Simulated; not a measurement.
# CdSe: how the settings move a single-point run

How sensitive is a single-point run of CdSe to its settings? A reference run comes first, then six runs with altered input. The cell is built on a prototype (rocksalt) and needn't be the phase found in nature.

Computed with an electronic-structure code (reference: DFT, PBE, plane waves, PAW, unless a step's input says otherwise).

2 further runs of the same task are left out: 2 that didn't finish.

## 1. The structure to begin with

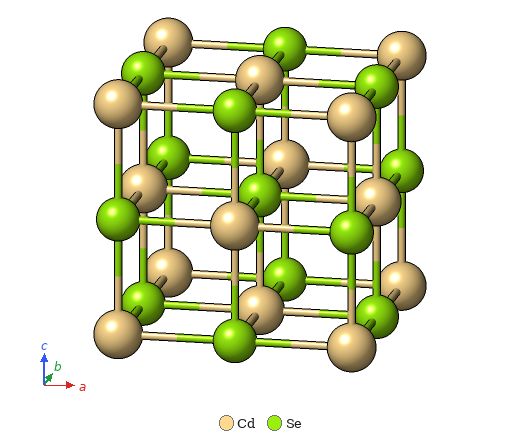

The starting structure, seen slightly off an axis (cadmium orange, selenium green). Atoms on the faces are drawn again on the opposite ones. The cell drawn here is the conventional one.

Coordinates:

```
CELL_PARAMETERS angstrom
0.00000 2.84295 2.84295
2.84295 0.00000 2.84295
2.84295 2.84295 0.00000
ATOMIC_POSITIONS crystal
Cd 0.00000 0.00000 0.00000
Se 0.50000 0.50000 0.50000
```

## 2. The reference run

input.yaml

```yaml
crystal:
  lattice:
    - [0.0, 2.8429458735, 2.8429458735]
    - [2.8429458735, 0.0, 2.8429458735]
    - [2.8429458735, 2.8429458735, 0.0]
  atoms:
    - { symbol: Cd, position: [0.0, 0.0, 0.0] }
    - { symbol: Se, position: [0.5, 0.5, 0.5] }
kpoints:
  mp_grid: { grid: [6, 6, 6] }
hamiltonian:
  xc: pbe
scf:
  occupations: { method: fermi_dirac, width: 0.02 }
  n_extra_bands: 4
output:
  forces: true
  stress: true
  eigenvalues: true
```

Command:

```sh
$ dft run input.yaml --threads 4 --pin off --max-ram 3686MiB --backend cpu --events-out ev --progress --plain --runs-dir out
```

The program printed (excerpt; [...] marks lines left out):

```text
Warning: RAYON_NUM_THREADS=4 ignored (pool sized by the plan → 4); use --threads N
scf.n_extra_bands = 4 over 18 filled bands (N_el = 36.0): the run solves 22 bands
[...]
Pseudopotentials: kind: paw
Pseudopotential: Cd, paw, valence charge 20, recommended cutoff 420 eV (normal), Cd.paw
Pseudopotential: Se, paw, valence charge 16, recommended cutoff 420 eV (normal), Se.paw
Functional definition: PBE
[...]
Crystal: 2 atoms, lattice volume = 45.955 Å³
Basis set: ecut = 420 eV, 893 PW (Γ), exchange–correlation on 54×54×54 points (8 copies of the dense FFT grid, shifted against one another)
Bands: 22, of which v1, the nominal top of the filled ones, is band 18 counted from 1 (17 counted from 0)
Symmetry: 48 space group operations
Space group: Fm-3m (ITA 225), of the structure as read, at distance tolerance 3.6e-5 Å
k-points: 16 of 216
[...]
SCF iter   1: F=—  HF=-13724.490492 eV  |F-HF|=—  |Δ(HF+E_count)|=         —  Δρ=7.66e-4  dr2=1.92e-4  ethr=1.77e-3  ⟨swp⟩=5.2  Hψ=1456  notcnv=0
[...]
SCF iter   6: F=-13724.491379 eV  HF=-13724.491379 eV  |F-HF|=5.24e-10  |Δ(HF+E_count)|=   9.69e-9  Δρ=1.39e-6  dr2=3.72e-10  ethr=2.25e-11  ⟨swp⟩=2.0  Hψ=1083  notcnv=0
[...]
SCF converged after 6 iterations
Free energy (F): -13724.491379 eV
[...]
E sigma→0 (E₀):  -13724.490591 eV
Entropy (-TS):   -0.001576 eV (-0.788 meV/atom)
Fermi energy:    10.550375 eV
[...]
--- Forces (eV/Å), atoms counted from 1 ---
  atom   1  Cd    -0.00000000     0.00000000    -0.00000000
  atom   2  Se     0.00000000    -0.00000000     0.00000000
[...]
--- Stress (GPa, compression-positive) ---
        1.766674      -0.000000       0.000000
       -0.000000       1.766674      -0.000000
        0.000000       0.000000       1.766674
  P = ⅓ Tr σ = 1.7667 GPa (17.667 kbar)
--- Band table (eV; the first three rows and the last of 16) ---
  k-point 0: bands = ["-91.4033", "-52.4740", "-52.4740", "-52.4740", "-36.2333", "-36.2333", "-36.2300", "-36.2300", "-36.2300", "-2.5236", "2.5878", "2.5878", "2.6049", "2.6049", "2.6049", "9.8896", "9.8896", "9.8896", "10.7763", "19.2536", "19.2536", "19.2536"]
[...]
```

Run time: 0.68 s. Hardware: 4 threads of Arm Neoverse N1, shared host; peak memory 0.31 GiB.

## 3. Variant: dr2_threshold 1.0e-12

input.yaml: that of step 2 with these lines changed.

```diff
@@ -15,2 +15,4 @@
   n_extra_bands: 4
+  convergence: { dr2_threshold: 1.0e-12 }
+  max_iter: 53
 output:
```

Command:

```sh
$ dft run input.yaml --threads 4 --pin off --max-ram 3686MiB --backend cpu --events-out ev --progress --plain --runs-dir out
```

The program printed (excerpt; [...] marks lines left out):

```text
Warning: RAYON_NUM_THREADS=4 ignored (pool sized by the plan → 4); use --threads N
scf.n_extra_bands = 4 over 18 filled bands (N_el = 36.0): the run solves 22 bands
[...]
[... 4 set-up lines as earlier in the session ...]
[...]
Crystal: 2 atoms, lattice volume = 45.955 Å³
Basis set: ecut = 420 eV, 893 PW (Γ), exchange–correlation on 54×54×54 points (8 copies of the dense FFT grid, shifted against one another)
Bands: 22, of which v1, the nominal top of the filled ones, is band 18 counted from 1 (17 counted from 0)
[... 2 set-up lines as earlier in the session ...]
k-points: 16 of 216
[...]
SCF iter   1: F=—  HF=-13724.490492 eV  |F-HF|=—  |Δ(HF+E_count)|=         —  Δρ=7.66e-4  dr2=1.92e-4  ethr=1.77e-3  ⟨swp⟩=5.2  Hψ=1456  notcnv=0
[...]
SCF iter   8: F=-13724.491379 eV  HF=-13724.491379 eV  |F-HF|=0.00e0  |Δ(HF+E_count)|=  1.82e-11  Δρ=1.26e-8  dr2=5.41e-14  ethr=1.00e-12  ⟨swp⟩=4.8  Hψ=1246  notcnv=0
[...]
SCF converged after 8 iterations
Free energy (F): -13724.491379 eV
[...]
E sigma→0 (E₀):  -13724.490591 eV
Entropy (-TS):   -0.001576 eV (-0.788 meV/atom)
Fermi energy:    10.550380 eV
[...]
--- Forces (eV/Å), atoms counted from 1 ---
  atom   1  Cd    -0.00000000     0.00000000     0.00000000
  atom   2  Se     0.00000000    -0.00000000     0.00000000
[...]
--- Stress (GPa, compression-positive) ---
        1.766659      -0.000000       0.000000
       -0.000000       1.766659      -0.000000
       -0.000000      -0.000000       1.766659
  P = ⅓ Tr σ = 1.7667 GPa (17.667 kbar)
--- Band table (eV; the first three rows and the last of 16) ---
[... band rows left out ...]
[...]
```

Run time: 0.75 s. Hardware: 4 threads of Arm Neoverse N1, shared host; peak memory 0.31 GiB.

Same state: the changed convergence setting leaves the energy within 0.5 meV/atom. Cost: 8 SCF cycles against 6.

## 4. Changed: occupations.method methfessel_paxton, occupations.width 0.05

input.yaml: that of step 2 with these lines changed.

```diff
@@ -13,3 +13,3 @@
 scf:
-  occupations: { method: fermi_dirac, width: 0.02 }
+  occupations: { method: methfessel_paxton, width: 0.05 }
   n_extra_bands: 4
```

Command:

```sh
$ dft run input.yaml --threads 4 --pin off --max-ram 3686MiB --backend cpu --events-out ev --progress --plain --runs-dir out
```

The program printed (excerpt; [...] marks lines left out):

```text
Warning: RAYON_NUM_THREADS=4 ignored (pool sized by the plan → 4); use --threads N
scf.n_extra_bands = 4 over 18 filled bands (N_el = 36.0): the run solves 22 bands
[...]
[... 4 set-up lines as earlier in the session ...]
[...]
Crystal: 2 atoms, lattice volume = 45.955 Å³
Basis set: ecut = 420 eV, 893 PW (Γ), exchange–correlation on 54×54×54 points (8 copies of the dense FFT grid, shifted against one another)
Bands: 22, of which v1, the nominal top of the filled ones, is band 18 counted from 1 (17 counted from 0)
[... 2 set-up lines as earlier in the session ...]
k-points: 16 of 216
[...]
SCF iter   6: F=-13724.490416 eV  HF=-13724.490416 eV  |F-HF|=2.69e-10  |Δ(HF+E_count)|=   6.65e-8  S|Δr|=    0.00e0  Δρ=3.46e-6  dr2=3.60e-9  ethr=7.73e-11  ⟨swp⟩=3.9  Hψ=1073  notcnv=0
[...]
SCF converged after 6 iterations
Stability not checked: this state was not tested for a lower state beside it, because cold or Methfessel-Paxton smearing, or corrected tetrahedra, fill the levels in a way that the test cannot read (fill_not_monotonic; see scf.lower_state_search)
Free energy (F): -13724.490416 eV
[...]
E sigma→0 (E₀):  -13724.490274 eV
Entropy (-TS):   -0.000567 eV (-0.284 meV/atom)
Fermi energy:    10.538752 eV
[...]
--- Forces (eV/Å), atoms counted from 1 ---
  atom   1  Cd    -0.00000000     0.00000000     0.00000000
  atom   2  Se     0.00000000    -0.00000000     0.00000000
[...]
--- Stress (GPa, compression-positive) ---
        1.764443       0.000000       0.000000
       -0.000000       1.764443       0.000000
       -0.000000      -0.000000       1.764443
  P = ⅓ Tr σ = 1.7644 GPa (17.644 kbar)
--- Band table (eV; the first three rows and the last of 16) ---
[... band rows left out ...]
[...]
```

It took 0.71 s on 4 threads of Arm Neoverse N1, shared host; peak memory 0.32 GiB.

Changing the smearing hardly moves the energy: +0.2 meV/atom.

## 5. A further run, with the input changed

input.yaml: that of step 2 with these lines changed.

```diff
@@ -15,2 +15,4 @@
   n_extra_bands: 4
+  convergence: { dr2_threshold: 0.0001 }
+  max_iter: 96
 output:
```

Command:

```sh
$ dft run input.yaml --threads 4 --pin off --max-ram 3686MiB --backend cpu --events-out ev --progress --plain --runs-dir out
```

The program printed (excerpt; [...] marks lines left out):

```text
Warning: scf.convergence.dr2_threshold = 1e-4 eV is looser than this run's default, which is 1e-7 eV or tighter. The error in the forces grows as the threshold's square root, so leave the key out unless less accurate forces are enough
Warning: output.stress: scf.convergence.dr2_threshold = 1e-4 eV is looser than the 2e-10 eV advised for a printed stress (1e-10 eV for each atom of the cell: 2). What an SCF threshold leaves in a stress goes as its square root, and in the free energy as the threshold itself, and one [...]
Warning: RAYON_NUM_THREADS=4 ignored (pool sized by the plan → 4); use --threads N
scf.n_extra_bands = 4 over 18 filled bands (N_el = 36.0): the run solves 22 bands
[...]
[... 4 set-up lines as earlier in the session ...]
[...]
Crystal: 2 atoms, lattice volume = 45.955 Å³
Basis set: ecut = 420 eV, 893 PW (Γ), exchange–correlation on 54×54×54 points (8 copies of the dense FFT grid, shifted against one another)
Bands: 22, of which v1, the nominal top of the filled ones, is band 18 counted from 1 (17 counted from 0)
[... 2 set-up lines as earlier in the session ...]
k-points: 16 of 216
[...]
SCF iter   1: F=—  HF=-13724.490492 eV  |F-HF|=—  |Δ(HF+E_count)|=         —  Δρ=7.66e-4  dr2=1.92e-4  ethr=1.77e-3  ⟨swp⟩=5.2  Hψ=1456  notcnv=0
[...]
SCF iter   6: F=-13724.491379 eV  HF=-13724.491379 eV  |F-HF|=5.31e-10  |Δ(HF+E_count)|=   1.00e-8  Δρ=1.39e-6  dr2=3.74e-10  ethr=2.25e-11  ⟨swp⟩=1.0  Hψ=993  notcnv=0
[...]
SCF converged after 6 iterations
Free energy (F): -13724.491379 eV
[...]
E sigma→0 (E₀):  -13724.490591 eV
Entropy (-TS):   -0.001576 eV (-0.788 meV/atom)
Fermi energy:    10.550374 eV
[...]
--- Forces (eV/Å), atoms counted from 1 ---
  atom   1  Cd    -0.00000000     0.00000000     0.00000000
  atom   2  Se     0.00000000     0.00000000    -0.00000000
[...]
--- Stress (GPa, compression-positive) ---
        1.766689       0.000000       0.000000
        0.000000       1.766689       0.000000
        0.000000       0.000000       1.766689
  P = ⅓ Tr σ = 1.7667 GPa (17.667 kbar)
--- Band table (eV; the first three rows and the last of 16) ---
[... band rows left out ...]
[...]
```

Run time: 0.7 s. Hardware: 4 threads of Arm Neoverse N1, shared host; peak memory 0.31 GiB.

## 6. A look at that input

The program finished normally, with warnings (force scf threshold loose, stress scf threshold loose). Its log warns: «scf.convergence.dr2_threshold = 1e-4 eV is looser than this run's default, which is 1e-7 eV or tighter. The error in the forces grows as the threshold's square root ...»

The threshold asked is loose, but the program put off the close and ended at dr2 = 3.7e-10, so little accuracy was lost here.

To undo it: delete scf.convergence.dr2_threshold (the default then holds).

Energy and cycle count are those of the reference, so the change (convergence setting) left the result and the number of cycles as they were.

## 7. Changed: mp_grid.grid [5, 5, 5]

input.yaml: that of step 2 with these lines changed.

```diff
@@ -9,3 +9,3 @@
 kpoints:
-  mp_grid: { grid: [6, 6, 6] }
+  mp_grid: { grid: [5, 5, 5] }
 hamiltonian:
```

Command:

```sh
$ dft run input.yaml --threads 4 --pin off --max-ram 3686MiB --backend cpu --events-out ev --progress --plain --runs-dir out
```

The program printed (excerpt; [...] marks lines left out):

```text
Warning: RAYON_NUM_THREADS=4 ignored (pool sized by the plan → 4); use --threads N
scf.n_extra_bands = 4 over 18 filled bands (N_el = 36.0): the run solves 22 bands
[...]
[... 4 set-up lines as earlier in the session ...]
[...]
Crystal: 2 atoms, lattice volume = 45.955 Å³
Basis set: ecut = 420 eV, 893 PW (Γ), exchange–correlation on 54×54×54 points (8 copies of the dense FFT grid, shifted against one another)
Bands: 22, of which v1, the nominal top of the filled ones, is band 18 counted from 1 (17 counted from 0)
[... 2 set-up lines as earlier in the session ...]
k-points: 10 of 125
[...]
SCF iter   1: F=—  HF=-13724.454221 eV  |F-HF|=—  |Δ(HF+E_count)|=         —  Δρ=1.50e-3  dr2=1.36e-3  ethr=1.77e-3  ⟨swp⟩=5.4  Hψ=922  notcnv=0
[...]
SCF iter   6: F=-13724.454828 eV  HF=-13724.454828 eV  |F-HF|=2.79e-9  |Δ(HF+E_count)|=   1.39e-7  Δρ=5.49e-6  dr2=8.43e-9  ethr=2.78e-10  ⟨swp⟩=5.0  Hψ=940  notcnv=0
[...]
SCF converged after 6 iterations
Free energy (F): -13724.454828 eV
[...]
E sigma→0 (E₀):  -13724.453650 eV
Entropy (-TS):   -0.002355 eV (-1.178 meV/atom)
Fermi energy:    10.618384 eV
[...]
--- Forces (eV/Å), atoms counted from 1 ---
  atom   1  Cd    -0.00000000     0.00000000    -0.00000000
  atom   2  Se     0.00000000    -0.00000000    -0.00000000
[...]
--- Stress (GPa, compression-positive) ---
        1.896965      -0.000000       0.000000
        0.000000       1.896965       0.000000
        0.000000      -0.000000       1.896965
  P = ⅓ Tr σ = 1.8970 GPa (18.970 kbar)
--- Band table (eV; the first three rows and the last of 10) ---
[... band rows left out ...]
[...]
```

Run time: 0.59 s. Hardware: 4 threads of Arm Neoverse N1, shared host; peak memory 0.3 GiB.

Changing the k-point mesh moves the energy by +18.3 meV/atom, and the mesh shows a spacing of 0.07 eV at the Fermi level, which on a coarse mesh need not be a gap. Sampling errors of the energy have no fixed sign. A gap read on a mesh depends on which points the mesh holds, and a coarse mesh shifts the density too.

## 8. Variant: ecutrho_ratio 12

input.yaml: that of step 2 with these lines changed.

```diff
@@ -15,2 +15,3 @@
   n_extra_bands: 4
+  max_iter: 54
 output:
@@ -19 +20,3 @@
   eigenvalues: true
+basis:
+  ecutrho_ratio: 12
```

Command:

```sh
$ dft run input.yaml --threads 4 --pin off --max-ram 3686MiB --backend cpu --events-out ev --progress --plain --runs-dir out
```

The program printed (excerpt; [...] marks lines left out):

```text
Warning: RAYON_NUM_THREADS=4 ignored (pool sized by the plan → 4); use --threads N
scf.n_extra_bands = 4 over 18 filled bands (N_el = 36.0): the run solves 22 bands
[...]
[... 4 set-up lines as earlier in the session ...]
[...]
Crystal: 2 atoms, lattice volume = 45.955 Å³
Basis set: ecut = 420 eV, 893 PW (Γ), exchange–correlation on 96×96×96 points (8 copies of the dense FFT grid, shifted against one another)
Bands: 22, of which v1, the nominal top of the filled ones, is band 18 counted from 1 (17 counted from 0)
[... 2 set-up lines as earlier in the session ...]
k-points: 16 of 216
[...]
SCF iter   1: F=—  HF=-13724.490483 eV  |F-HF|=—  |Δ(HF+E_count)|=         —  Δρ=7.69e-4  dr2=1.93e-4  ethr=1.77e-3  ⟨swp⟩=5.2  Hψ=1456  notcnv=0
[...]
SCF iter   6: F=-13724.491368 eV  HF=-13724.491368 eV  |F-HF|=6.28e-10  |Δ(HF+E_count)|=   8.91e-9  Δρ=1.41e-6  dr2=3.57e-10  ethr=2.34e-11  ⟨swp⟩=1.8  Hψ=1081  notcnv=0
[...]
SCF converged after 6 iterations
Free energy (F): -13724.491368 eV
[...]
E sigma→0 (E₀):  -13724.490580 eV
Entropy (-TS):   -0.001576 eV (-0.788 meV/atom)
Fermi energy:    10.550375 eV
[...]
--- Forces (eV/Å), atoms counted from 1 ---
  atom   1  Cd    -0.00000000     0.00000000     0.00000000
  atom   2  Se     0.00000000    -0.00000000     0.00000000
[...]
--- Stress (GPa, compression-positive) ---
        1.766683      -0.000000      -0.000000
        0.000000       1.766683       0.000000
        0.000000       0.000000       1.766683
  P = ⅓ Tr σ = 1.7667 GPa (17.667 kbar)
--- Band table (eV; the first three rows and the last of 16) ---
[... band rows left out ...]
[...]
```

Wall time 0.87 s (4 threads of Arm Neoverse N1, shared host); peak memory 0.4 GiB.

Changing the numerical grids hardly moves the energy: 0.0 meV/atom.

## 9. Changed: occupations.method methfessel_paxton, occupations.width 0.5

input.yaml: that of step 2 with these lines changed.

```diff
@@ -13,3 +13,3 @@
 scf:
-  occupations: { method: fermi_dirac, width: 0.02 }
+  occupations: { method: methfessel_paxton, width: 0.5 }
   n_extra_bands: 4
```

Command:

```sh
$ dft run input.yaml --threads 4 --pin off --max-ram 3686MiB --backend cpu --events-out ev --progress --plain --runs-dir out
```

The program printed (excerpt; [...] marks lines left out):

```text
Warning: RAYON_NUM_THREADS=4 ignored (pool sized by the plan → 4); use --threads N
scf.n_extra_bands = 4 over 18 filled bands (N_el = 36.0): the run solves 22 bands
[...]
[... 4 set-up lines as earlier in the session ...]
[...]
Crystal: 2 atoms, lattice volume = 45.955 Å³
Basis set: ecut = 420 eV, 893 PW (Γ), exchange–correlation on 54×54×54 points (8 copies of the dense FFT grid, shifted against one another)
Bands: 22, of which v1, the nominal top of the filled ones, is band 18 counted from 1 (17 counted from 0)
[... 2 set-up lines as earlier in the session ...]
k-points: 16 of 216
[...]
SCF iter   6: F=-13724.488349 eV  HF=-13724.488349 eV  |F-HF|=1.56e-8  |Δ(HF+E_count)|=   2.86e-7  S|Δr|=    0.00e0  Δρ=7.07e-6  dr2=2.91e-8  ethr=2.78e-10  ⟨swp⟩=2.2  Hψ=1290  notcnv=0
[...]
SCF converged after 6 iterations
Stability not checked: this state was not tested for a lower state beside it, because cold or Methfessel-Paxton smearing, or corrected tetrahedra, fill the levels in a way that the test cannot read (fill_not_monotonic; see scf.lower_state_search)
Free energy (F): -13724.488349 eV
[...]
E sigma→0 (E₀):  -13724.491366 eV
Entropy (-TS):   0.012070 eV (6.035 meV/atom)
Fermi energy:    10.756082 eV
[...]
--- Forces (eV/Å), atoms counted from 1 ---
  atom   1  Cd    -0.00000000    -0.00000000    -0.00000000
  atom   2  Se     0.00000000    -0.00000000     0.00000000
[...]
--- Stress (GPa, compression-positive) ---
        1.782018      -0.000000      -0.000000
       -0.000000       1.782018      -0.000000
        0.000000       0.000000       1.782018
  P = ⅓ Tr σ = 1.7820 GPa (17.820 kbar)
--- Band table (eV; the first three rows and the last of 16) ---
[... band rows left out ...]
[...]
```

It took 0.65 s on 4 threads of Arm Neoverse N1, shared host; peak memory 0.31 GiB.

Changing the smearing leaves the energy as it was (-0.4 meV/atom).

## 10. All runs together

| run | ending | energy change | pressure (GPa) | gap (eV) | force (eV/Å) | cycles | time |
| --- | --- | --- | --- | --- | --- | --- | --- |
| reference | converged | 0 | 1.8 | 0.00 | 0.00 | 6 | 0.68 s |
| 1: dr2_threshold 1.0e-12 | converged | 0.0 meV/atom | 1.8 | 0.00 | 0.00 | 8 | 0.75 s |
| 2: occupations.method methfessel_paxton, occupations.width 0.05 | converged | +0.2 meV/atom (σ→0) | 1.8 | 0.00 | 0.00 | 6 | 0.71 s |
| 3: dr2_threshold 0.0001 | converged | 0.0 meV/atom | 1.8 | 0.00 | 0.00 | 6 | 0.7 s |
| 4: mp_grid.grid [5, 5, 5] | converged | +18.3 meV/atom | 1.9 | 0.07 | 0.00 | 6 | 0.59 s |
| 5: ecutrho_ratio 12 | converged | 0.0 meV/atom | 1.8 | 0.00 | 0.00 | 6 | 0.87 s |
| 6: occupations.method methfessel_paxton, occupations.width 0.5 | converged | -0.4 meV/atom (σ→0) | 1.8 | 0.00 | 0.00 | 6 | 0.65 s |

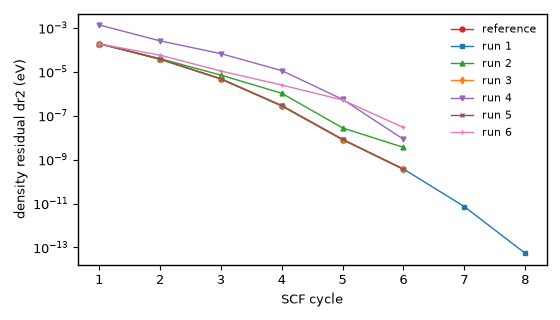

Residual by cycle in the longest SCF loop of each run; runs are numbered as in the table.

**Reading.** Semilocal functionals close small gaps, so the missing gap need not be the real solid's.
